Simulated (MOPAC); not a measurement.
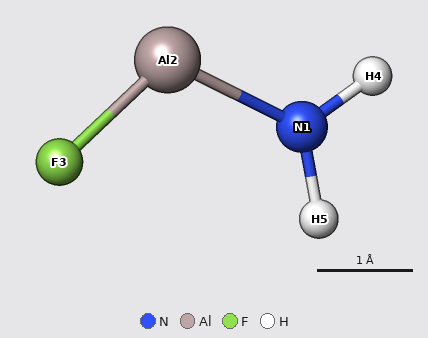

*The input geometry (ball-and-stick view, seen at a tilt; atoms are numbered from 1 in the order of the input). Sticks mark near contacts.*

# AlNH₂F (charge +1): geometry relaxation (part 1 of 2)

- system: AlNH₂F, charge +1
- method: PM3, closed shell (MOPAC 23.2.5)

The geometry was optimised with PM3.

What the program printed:
```
MOPAC v23.2.5
PM3 CALCULATION RESULTS

 *  PM3        - The PM3 Hamiltonian to be used
 *
 *
 *
 *                 CHARGE ON SYSTEM = +1
 *
 *
 *
 *  THREADS=1  - MULTI-THREADING NOT USED
 *  CYCLES=    - DO A MAXIMUM OF 300 STEPS
 *  GNORM      - EXIT WHEN GRADIENT NORM DROPS BELOW 0.050
 *  AUX        - OUTPUT AUXILIARY INFORMATION
 *  DISP       - PRINT DISPERSION AND HYDROGEN BOND ENERGIES
DISP CHARGE=1 GNORM=0.05 CYCLES=300 PM3 THREADS=1 AUX(PRECISION=6)
 AlFH2N charge 1

   ATOM   CHEMICAL          X               Y               Z
  NUMBER   SYMBOL      (ANGSTROMS)     (ANGSTROMS)     (ANGSTROMS)

     1       N         -0.39529700  *   0.48792600  *  -0.25925300  *
     2      Al          0.62899400  *  -0.28017800  *   0.95581600  *
     3       F          1.23478100  *  -1.78889400  *   0.57002200  *
     4       H         -0.81431000  *   1.38243800  *  -0.14530800  *
     5       H         -0.64086500  *   0.10658300  *  -1.14275400  *

          CARTESIAN COORDINATES

    NO.       ATOM           X           Y           Z

     1         N         -0.3953      0.4879     -0.2593
     2        Al          0.6290     -0.2802      0.9558
     3         F          1.2348     -1.7889      0.5700
     4         H         -0.8143      1.3824     -0.1453
     5         H         -0.6409      0.1066     -1.1428

           Empirical Formula: H2 N Al F  =     5 atoms

      MOLECULAR POINT GROUP   :   Cs

      RHF CALCULATION, NO. OF DOUBLY OCCUPIED LEVELS = 8

          Geometry optimization using EF

          DIAGONAL MATRIX USED AS START HESSIAN
```

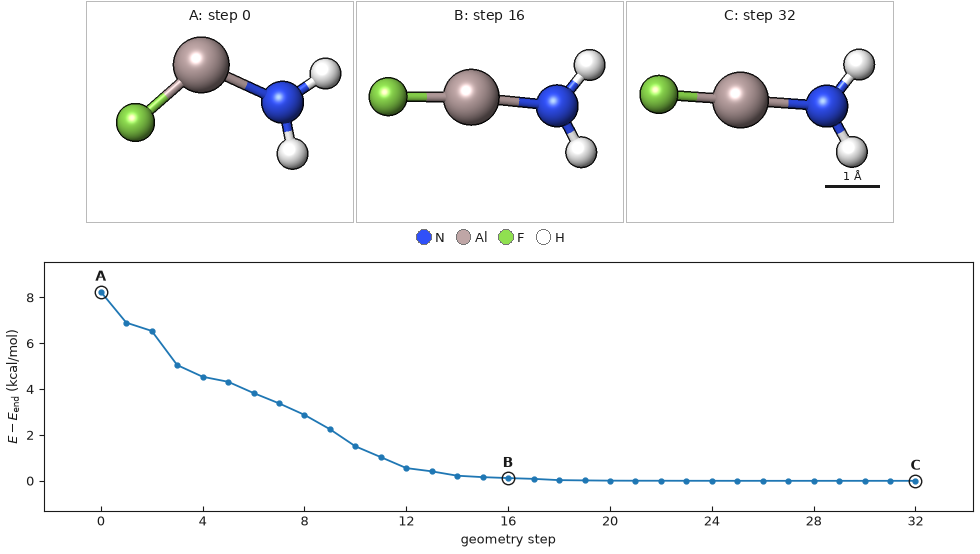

*Frames of the relaxation (ball-and-stick view, seen at a tilt) above the curves, on which the letters mark them (steps are counted from 0).*

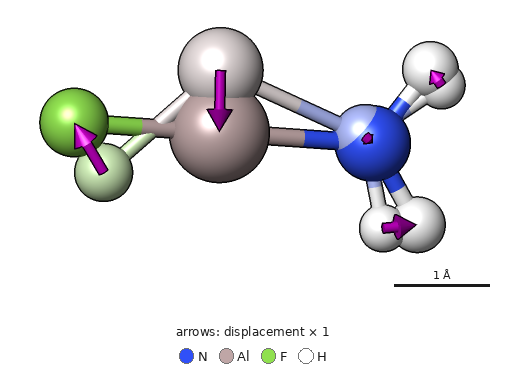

*Start (faint) and end (solid) with the displacements as pink arrows, at true length (ball-and-stick view, seen at a tilt). The two geometries are laid on each other by the best rigid fit.*

The energy falls by 8.25 kcal/mol in 32 geometry steps. The largest force component goes from 1.9 to 0.00087 eV/Å. Al2 moves most after the best rigid fit: 0.66 Å. By element the largest moves are Al 0.66 Å, F 0.63 Å, H 0.38 Å, N 0.11 Å. Among the contacts that change: N1–Al2 1.765 → 1.710 Å, Al2–F3 1.671 → 1.617 Å, N1–H4 0.994 → 0.999 Å. Among the angles that change: N1–Al2–F3 116.4° → 179.9°. (Atoms are counted from 1 in the order of the input.)

```
 CYCLE:     1 TIME:   0.004 TIME LEFT:  2.00D  GRAD.:    77.926 HEAT:  94.50559
 CYCLE:     2 TIME:   0.000 TIME LEFT:  2.00D  GRAD.:    78.625 HEAT:  93.15723
 CYCLE:     3 TIME:   0.004 TIME LEFT:  2.00D  GRAD.:    81.868 HEAT:  92.79673
 CYCLE:     4 TIME:   0.000 TIME LEFT:  2.00D  GRAD.:    43.239 HEAT:  91.30602
 CYCLE:     5 TIME:   0.000 TIME LEFT:  2.00D  GRAD.:    20.830 HEAT:  90.79638
 CYCLE:     6 TIME:   0.004 TIME LEFT:  2.00D  GRAD.:    25.497 HEAT:  90.57758
 CYCLE:     7 TIME:   0.000 TIME LEFT:  2.00D  GRAD.:    14.269 HEAT:  90.08636
 CYCLE:     8 TIME:   0.000 TIME LEFT:  2.00D  GRAD.:    12.529 HEAT:  89.63685
 CYCLE:     9 TIME:   0.000 TIME LEFT:  2.00D  GRAD.:    14.976 HEAT:  89.13362
 CYCLE:    10 TIME:   0.004 TIME LEFT:  2.00D  GRAD.:    16.573 HEAT:  88.50689
 CYCLE:    11 TIME:   0.000 TIME LEFT:  2.00D  GRAD.:    29.834 HEAT:  87.76197
 CYCLE:    12 TIME:   0.000 TIME LEFT:  2.00D  GRAD.:    20.962 HEAT:  87.28903
 CYCLE:    13 TIME:   0.000 TIME LEFT:  2.00D  GRAD.:    13.543 HEAT:  86.81151
 CYCLE:    14 TIME:   0.004 TIME LEFT:  2.00D  GRAD.:    26.901 HEAT:  86.66894
 CYCLE:    15 TIME:   0.000 TIME LEFT:  2.00D  GRAD.:     8.221 HEAT:  86.47894
 CYCLE:    16 TIME:   0.000 TIME LEFT:  2.00D  GRAD.:     4.655 HEAT:  86.41664
 CYCLE:    17 TIME:   0.000 TIME LEFT:  2.00D  GRAD.:     6.150 HEAT:  86.37570
 CYCLE:    18 TIME:   0.004 TIME LEFT:  2.00D  GRAD.:     5.564 HEAT:  86.34140
 CYCLE:    19 TIME:   0.000 TIME LEFT:  2.00D  GRAD.:     4.907 HEAT:  86.28615
 CYCLE:    20 TIME:   0.000 TIME LEFT:  2.00D  GRAD.:     4.352 HEAT:  86.27387
 CYCLE:    21 TIME:   0.000 TIME LEFT:  2.00D  GRAD.:     1.737 HEAT:  86.26338
 CYCLE:    22 TIME:   0.000 TIME LEFT:  2.00D  GRAD.:     1.339 HEAT:  86.26002
 CYCLE:    23 TIME:   0.004 TIME LEFT:  2.00D  GRAD.:     0.850 HEAT:  86.25923
 CYCLE:    24 TIME:   0.000 TIME LEFT:  2.00D  GRAD.:     0.977 HEAT:  86.25734
 CYCLE:    25 TIME:   0.000 TIME LEFT:  2.00D  GRAD.:     0.779 HEAT:  86.25660
 CYCLE:    26 TIME:   0.000 TIME LEFT:  2.00D  GRAD.:     0.496 HEAT:  86.25570
 CYCLE:    27 TIME:   0.004 TIME LEFT:  2.00D  GRAD.:     0.281 HEAT:  86.25551
 CYCLE:    28 TIME:   0.000 TIME LEFT:  2.00D  GRAD.:     0.139 HEAT:  86.25543
 CYCLE:    29 TIME:   0.000 TIME LEFT:  2.00D  GRAD.:     0.118 HEAT:  86.25539
 CYCLE:    30 TIME:   0.000 TIME LEFT:  2.00D  GRAD.:     0.135 HEAT:  86.25539
 CYCLE:    31 TIME:   0.004 TIME LEFT:  2.00D  GRAD.:     0.077 HEAT:  86.25539
 CYCLE:    32 TIME:   0.000 TIME LEFT:  2.00D  GRAD.:     0.234 HEAT:  86.25545
 CYCLE:    33 TIME:   0.000 TIME LEFT:  2.00D  GRAD.:     0.036 HEAT:  86.25537

     GRADIENT =  0.03633 IS LESS THAN CUTOFF =  0.05000

 -------------------------------------------------------------------------------
 DISP CHARGE=1 GNORM=0.05 CYCLES=300 PM3 THREADS=1 AUX(PRECISION=6)
 AlFH2N charge 1

     GEOMETRY OPTIMISED USING EIGENVECTOR FOLLOWING (EF).
     SCF FIELD WAS ACHIEVED

                              PM3 CALCULATION

          FINAL HEAT OF FORMATION =         86.25537 KCAL/MOL =     360.89246 KJ/MOL

          TOTAL ENERGY            =     -15637.05724 KCAL/MOL = ELECTRONIC ENERGY + CORE-CORE REPULSION
          ENERGY OF ATOMS         =      15723.31261 KCAL/MOL
                              SUM =         86.25537 KCAL/MOL
          DISPERSION ENERGY       =          0.00000 KCAL/MOL
                              SUM =         86.25537 KCAL/MOL = FINAL HEAT OF FORMATION

          TOTAL ENERGY            =       -678.08698 EV
          ELECTRONIC ENERGY       =      -1226.24432 EV
          CORE-CORE REPULSION     =        548.15734 EV
          COSMO AREA              =         91.67 SQUARE ANGSTROMS
          COSMO VOLUME            =         76.90 CUBIC ANGSTROMS

          GRADIENT NORM           =          0.03633          =       0.01625 PER ATOM
          IONIZATION POTENTIAL    =         15.753483 EV
          HOMO LUMO ENERGIES (EV) =        -15.753 -7.532
          NO. OF FILLED LEVELS    =          8
          MOLECULAR WEIGHT        =         62.0024         POINT GROUP:  C2v

          MOLECULAR DIMENSIONS (Angstroms)

            Atom       Atom       Distance
            H     4    F     3     3.98278
            H     5    F     3     1.60648
           Al     2    H     5     0.00075

          SCF CALCULATIONS        =         37

          WALL-CLOCK TIME         =      0.043 SECONDS
          COMPUTATION TIME        =      0.043 SECONDS

   ATOM   CHEMICAL          X               Y               Z
  NUMBER   SYMBOL      (ANGSTROMS)     (ANGSTROMS)     (ANGSTROMS)

     1       N         -0.45847596  *   0.67604935  *  -0.19826621  *
     2      Al          0.52045185  *  -0.57493761  *   0.43464830  *
     3       F          1.44473461  *  -1.75966486  *   1.03064276  *
     4       H         -0.75449333  *   1.48235040  *   0.31283069  *
     5       H         -0.81509936  *   0.70355251  *  -1.13156311  *

                             CARTESIAN COORDINATES

   1    N       -0.458475956     0.676049350    -0.198266207
   2   Al        0.520451847    -0.574937614     0.434648301
   3    F        1.444734614    -1.759664862     1.030642765
   4    H       -0.754493330     1.482350405     0.312830685
   5    H       -0.815099359     0.703552506    -1.131563111

           Empirical Formula: H2 N Al F  =     5 atoms

      MOLECULAR POINT GROUP   :   C2v

                  EIGENVALUES
 -33.89576 -25.99200 -21.79478 -21.50185 -21.23303 -20.71603 -19.53805 -15.75348
  -7.53233  -6.94621  -4.98030  -3.69771  -1.58246  -0.62209

              NET ATOMIC CHARGES AND DIPOLE CONTRIBUTIONS

  ATOM NO.   TYPE          CHARGE      No. of ELECS.   s-Pop       p-Pop
    1          N          -0.072718        5.0727     1.37195     3.70077
    2         Al           1.068364        1.9316     0.58239     1.34924
    3          F          -0.195283        7.1953     1.61359     5.58169
    4          H           0.099811        0.9002     0.90019
    5          H           0.099826        0.9002     0.90017
 DIPOLE           X         Y         Z       TOTAL
 POINT-CHG.    -1.871     2.399    -1.206     3.273
 HYBRID        -0.509     0.653    -0.328     0.891
 SUM           -2.380     3.053    -1.534     4.164

          ATOMIC ORBITAL ELECTRON POPULATIONS

     Atom    s        px        py        pz
    1  N   1.37195   1.39661   1.20468   1.09948
    2 Al   0.58239   0.57086   0.50317   0.27521
    3  F   1.61359   1.87682   1.83835   1.86653
    4  H   0.90019
    5  H   0.90017

 *                    *
 * JOB ENDED NORMALLY *
 *                    *

 TOTAL JOB TIME:             0.04 SECONDS

 == MOPAC DONE ==
```

Trajectory as extended XYZ (Å, eV, eV/Å), 33 frames, from step=0 to step=32:
```
5
Properties=species:S:1:pos:R:3:forces:R:3 step=0 energy=4.09815
N    -0.3953    0.4879   -0.2593    0.5902   0.0589   1.2321
Al    0.6290   -0.2802    0.9558   -0.1941  -1.4706  -1.9251
F     1.2348   -1.7889    0.5700   -0.5087   1.6625   0.7390
H    -0.8143    1.3824   -0.1453    0.0023  -0.0058  -0.0045
H    -0.6409    0.1066   -1.1428    0.1104  -0.2450  -0.0415
5
Properties=species:S:1:pos:R:3:forces:R:3 step=1 energy=4.03968
N    -0.3797    0.4940   -0.2162   -0.8079   0.0948  -1.5655
Al    0.6219   -0.3196    0.8983   -0.6386   1.3060   0.1200
F     1.2283   -1.7465    0.6026    0.9637  -1.8492  -0.0359
H    -0.8131    1.3832   -0.1456    0.0186   0.1262   0.1922
H    -0.6355    0.1033   -1.1470    0.4641   0.3222   1.2893
5
Properties=species:S:1:pos:R:3:forces:R:3 step=2 energy=4.02405
N    -0.3813    0.5066   -0.2352    0.1884   1.2017   1.8083
Al    0.6062   -0.3186    0.8785    0.0340   0.2600   0.2482
F     1.2458   -1.7622    0.6167    0.5319  -0.8765   0.1391
H    -0.8130    1.3873   -0.1169   -0.1298   0.4074   0.0608
H    -0.6242    0.1150   -1.0634   -0.6246  -0.9926  -2.2564
5
Properties=species:S:1:pos:R:3:forces:R:3 step=3 energy=3.95940
N    -0.3857    0.5183   -0.2252   -0.2828   0.1109  -0.2414
Al    0.6003   -0.3066    0.8759    0.7837  -1.2924   0.1301
F     1.2580   -1.7846    0.6193   -0.1230   0.5844   0.3770
H    -0.8154    1.3919   -0.1177   -0.2894   0.6241   0.0221
H    -0.6279    0.1016   -1.0975   -0.0884  -0.0270  -0.2877
5
Properties=species:S:1:pos:R:3:forces:R:3 step=4 energy=3.93730
N    -0.3944    0.5266   -0.2317    0.1310  -0.3687   0.0589
Al    0.6100   -0.3217    0.8793   -0.2334   0.1740  -0.3357
F     1.2561   -1.7765    0.6237    0.2928  -0.3603   0.2056
H    -0.8205    1.4068   -0.1168   -0.1625   0.3027  -0.0620
H    -0.6323    0.0987   -1.1112   -0.0278   0.2522   0.1333
5
Properties=species:S:1:pos:R:3:forces:R:3 step=5 energy=3.92782
N    -0.3954    0.5269   -0.2259   -0.4410   0.6680  -0.0729
Al    0.6053   -0.3248    0.8648    0.0371  -0.1199  -0.0793
F     1.2641   -1.7814    0.6347    0.2349  -0.2337   0.2234
H    -0.8267    1.4300   -0.1137    0.2384  -0.5229  -0.1181
H    -0.6325    0.1116   -1.1087   -0.0694   0.2084   0.0470
5
Properties=species:S:1:pos:R:3:forces:R:3 step=6 energy=3.90651
N    -0.4046    0.5444   -0.2205   -0.1731   0.2453  -0.0489
Al    0.6001   -0.3328    0.8440    0.1743  -0.3529  -0.0348
F     1.2792   -1.7929    0.6537    0.0942   0.0481   0.2373
H    -0.8301    1.4372   -0.1159    0.0448  -0.0603   0.0105
H    -0.6339    0.1305   -1.1015   -0.1402   0.1198  -0.1642
5
Properties=species:S:1:pos:R:3:forces:R:3 step=7 energy=3.88702
N    -0.4180    0.5660   -0.2155    0.0895  -0.1592  -0.0567
Al    0.5965   -0.3476    0.8158    0.0861  -0.2680  -0.0772
F     1.2980   -1.8046    0.6818    0.0382   0.1342   0.2063
H    -0.8364    1.4551   -0.1089   -0.0397   0.1489   0.0941
H    -0.6404    0.1599   -1.1031   -0.1741   0.1441  -0.1665
5
Properties=species:S:1:pos:R:3:forces:R:3 step=8 energy=3.86520
N    -0.4334    0.5893   -0.2104    0.2267  -0.3420  -0.0977
Al    0.5920   -0.3676    0.7764    0.0019  -0.1932  -0.0997
F     1.3213   -1.8173    0.7210   -0.0181   0.2202   0.1650
H    -0.8438    1.4798   -0.0868   -0.0197   0.1326   0.1434
H    -0.6538    0.2067   -1.1111   -0.1908   0.1824  -0.1110
```
